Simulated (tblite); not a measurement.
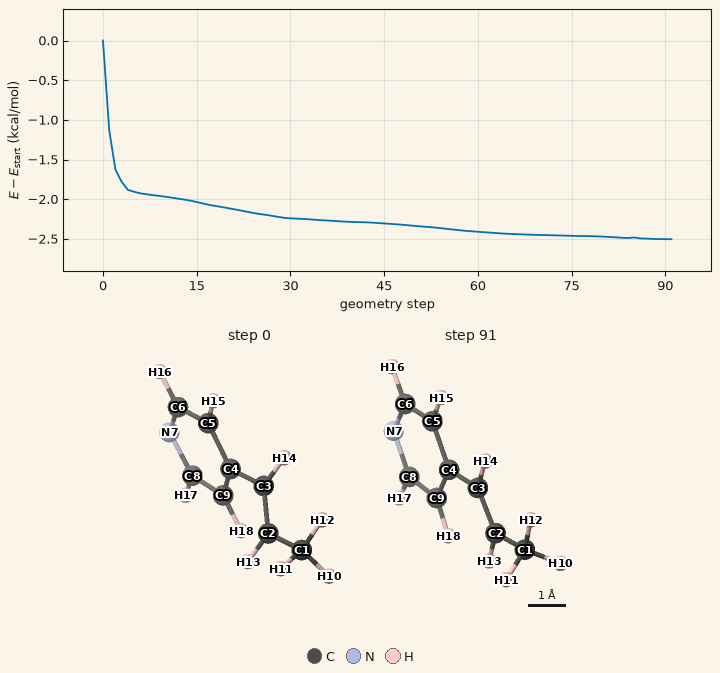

First and last geometry of a relaxation of C₈H₉N, with the history of the run. Style: ball-and-stick. Shown from a free direction.

Theory: GFN2-xTB geometry optimisation, gas phase in tblite 0.8.0. 

What do the curves and the structures tell?

Answer. It converged. Over 91 geometry steps the energy falls by 2.50 kcal/mol. The largest moves after the best rigid fit, 0.67 Å, are those of H13 and H14. Largest moves by element: H 0.67 Å, C 0.25 Å, N 0.10 Å. Near-neighbour distances that change, for instance: C6–N7 1.350 → 1.323 Å, C2–C3 1.356 → 1.331 Å, N7–C8 1.343 → 1.323 Å, C2–H13 1.073 → 1.081 Å. Among the angles between lasting bonds that change: C2–C3–C4 124.3° → 126.6°. Among other motions, torsion angles change about C3–C4 by about 35°.
